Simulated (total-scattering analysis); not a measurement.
# Amorphous Cu₃₇Zr₆₃: structure factor

500 atoms of amorphous Cu₃₇Zr₆₃ at 300 K were simulated by classical molecular dynamics, Finnis-Sinclair Cu-Zr potential (Mendelev, file CuZr_mm.eam.fs of the LAMMPS distribution). The density is 6.87 g/cm³. All curves are averages over 8.0 ps. How it was made: 500 atoms placed at random at 6.52 g/cm³, melted at 2870 K for 8 ps, cooled at 1000 K/ps. So fast a quench leaves no time for crystals.

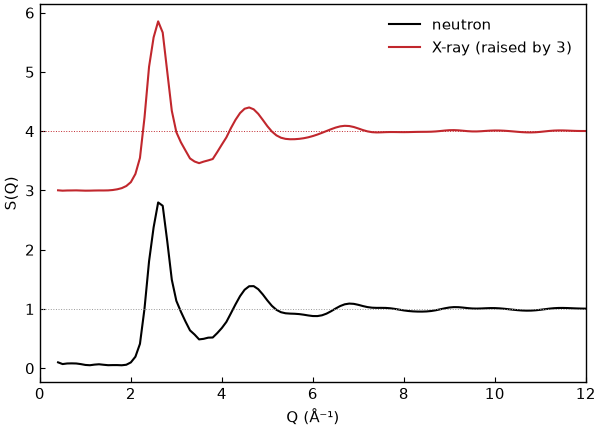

The X-ray curve is highest at Q = 2.61 Å⁻¹ (S ≈ 2.9), the neutron curve at 2.64 Å⁻¹ (S ≈ 2.8). The two differ because they weigh the pairs of atoms differently: Zr–Zr counts for 49 % with X-rays (at Q = 0, by the numbers of electrons) and 37 % with neutrons, Cu–Cu for 9 % and 15 %.

```
 pair  share for X-rays at Q = 0 (%)  share for neutrons (%)
Zr–Zr                           48.7                    37.0
Zr–Cu                           42.2                    47.7
Cu–Cu                            9.1                    15.3
```

Measured cost: 24 s on 1 thread of Arm Neoverse V1, shared host (LAMMPS, dynamics of 12850 steps in all, Zr313Cu187, 500 atoms).
